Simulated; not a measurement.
# Soft modes of TiS₂

TiS₂, cubic, space group Fm3̄m (No. 225); a = 5.994 Å. Frequencies computed with PBE by density-functional perturbation theory on 4 × 4 × 4 wavevectors, at the computed lattice constants.

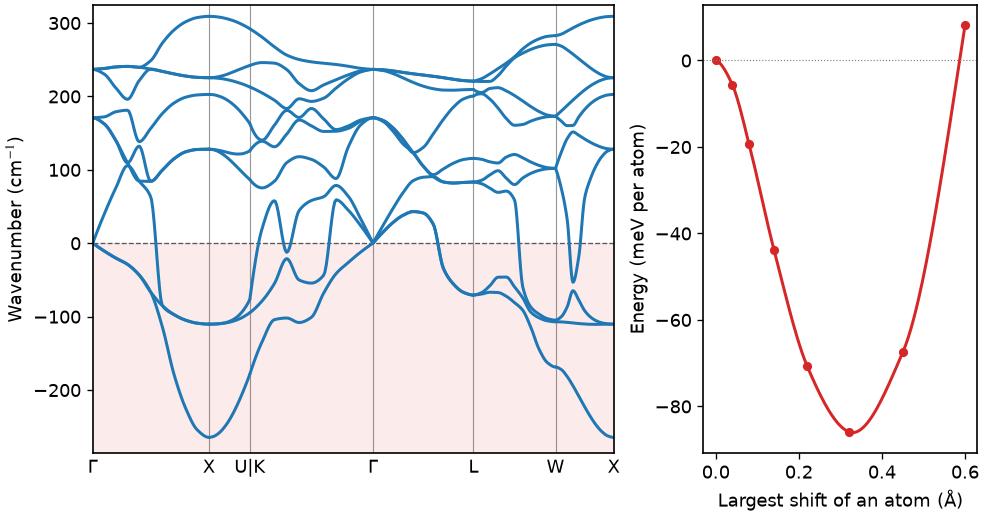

What lies below zero in the plot are imaginary frequencies. Four branches dip below zero; the softest mode has 265i cm⁻¹, at X. A static lattice of this kind isn't a minimum of the energy with PBE: displacing the atoms along the softest mode lowers it. In it S has 100 % of the kinetic energy. The right-hand panel shows the energy as the atoms are moved along this pattern in the fixed cell: it falls to −85.9 meV per atom at a shift of about 0.32 Å and then rises again, one side of a double well. Interpolated over the whole Brillouin zone, roughly 27 % of the modes are imaginary. Vibrations at finite temperature, which this calculation leaves out, can still hold such a structure together.

This is a hypothetical crystal: its structure was drawn up for calculations, not measured.

Measured cost: 5.9 min on 4 threads of Arm Neoverse V1, shared host (DFPT phonons, PBE, TiS2, 3 atoms, k-mesh 12×12×12, cutoff 420 eV, q-mesh 4×4×4).
